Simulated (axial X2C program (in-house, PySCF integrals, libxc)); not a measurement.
## Relativistic diatomic calculation for MtF⁻

- system: MtF⁻, single determinant with Ω = 5/2. The distance is the PBE0 minimum at charge −1.
- method: expectation values, HF and Kohn-Sham, two-component X2C with atomic mean-field Coulomb and Gaunt terms, Mt dyall-acv3z, F dyall-av3z (cores contracted) (axial X2C program (in-house, PySCF integrals, libxc))

The input:
```
{"zs": [109, 9], "q": -1, "bas": ["dyall-acv3z", "dyall-av3z"], "r0": 1.93, "levels": ["PBE0", "HF", "BP86", "LDA", "BHandHLYP"], "nst": 3}
```

The line is the task of a batch: nuclear charges, charge, bases, the levels to run, a first guess of the distance and further settings. This report covers the levels named above. The log is that of the reference distance, started from orbitals converged before.

Hardware: 1 thread of AMD EPYC (Zen 3), 192 GiB of memory available, shared host.

The run was one of a batch that the task file lists, launched with:
```bash
python <driver script> task.json out
```

Log:
```
two-component X2C + atomic mean field  PBE0
basis functions 284  fitting functions 1264  grid points 5078
iter        total energy     max residual
   1     -43963.360606635     2.78e-06
   2     -43963.360606635     1.48e-06
converged
one-electron -59670.71628222  Coulomb 16196.01041331  exact exchange -169.37445808  xc functional -522.64032020  nuclear repulsion 259.82124320  atomic mean-field constant -56.46120265
```

Expectation values by level of theory:

| quantity | PBE0 | HF | BP86 | LDA | BHandHLYP |
| --- | --- | --- | --- | --- | --- |
| effective field for an electron dipole moment (GV/cm) | 24.4 | −300 | 11.1 | 4.79 | 13.5 |
| field gradient at the first nucleus (a.u.) | −6.45 | −16.3 | −3.20 | −3.29 | −9.17 |
| field gradient at the second nucleus (a.u.) | 1.51 | 1.19 | 1.59 | 1.55 | 1.38 |
| A∥/gI, first nucleus (MHz) | 1170 | 2610 | 1110 | 1050 | 1310 |
| A∥/gI, second nucleus (MHz) | −2.97 | −2.13 | 0.314 | −0.597 | −2.89 |

Each column comes from one determinant, in a basis with contracted cores. The levels disagree widely: the effective field runs from −300 to 24.4 GV/cm, A∥/gI at the first nucleus runs from 1050 to 2610 MHz and the field gradient at the first nucleus runs from −16.3 to −3.20 a.u. They may not all have settled in the same state, and these values aren't reliable properties of the molecule.

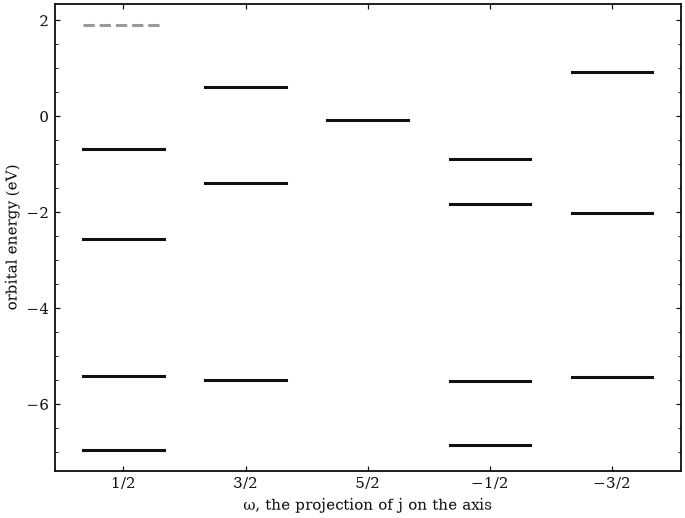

Fig. 1: Orbital energies (PBE0) near the frontier at 2.00 Å, filled (solid) and empty (dashed). The highest filled spinor (−3/2; 87 % Mt d, 6 % F p) lies at 0.92 eV, the lowest empty one (1/2; 100 % Mt p) at 1.91 eV. A filled level above zero is held only by the finite basis .

Results in brief:

- outcome: converged; the levels of theory disagree widely; a filled level lies above zero
- wall time: 15 s
- peak memory: 0.55 GiB

Notes:

The highest filled level (PBE0, up to 0.92 eV) lies above zero. That is common for anions, where the functional's self-interaction leaves the outer electrons unbound; only the finite basis holds them, so such levels depend on it.
